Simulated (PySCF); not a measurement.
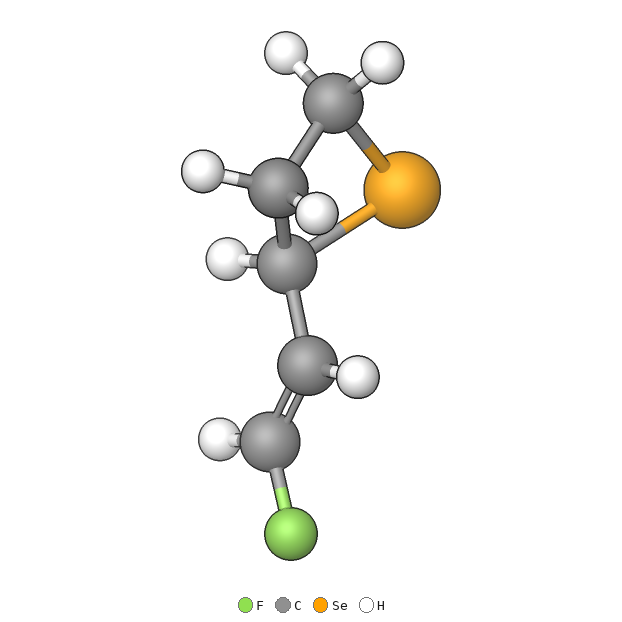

The computed structure is the end point of a GFN2-xTB optimisation. No frequency run is at hand to confirm it as a minimum. Properties computed with B3LYP/def2-SVPD, gas phase (PySCF 2.14.0). Excitations: vertical, linear response.

Computed properties:

The species is C₅H₇FSe (`F/C=C/[C@H]1CC[Se]1`).
- dipole moment: 2.39 D
- HOMO energy (Kohn–Sham orbital): −6.02 eV
- LUMO energy (Kohn–Sham orbital): −1.34 eV
- HOMO–LUMO gap: 4.68 eV
- mean static polarisability: 91.9 bohr³
- lowest vertical singlet excitation: 3.50 eV
- its oscillator strength: 0.002
- brightest of the 8 lowest singlets: 6.31 eV
- its oscillator strength: 0.17

The geometry is semi-empirical. Around Se such bond lengths and angles can be off by a tenth of an ångström or more and by several degrees, and values that hang on the shape move with them.

Cost: the TDDFT B3LYP/def2-SVPD run behind this (14 atoms in its input) took 45 s of wall time on one thread (processor not recorded).
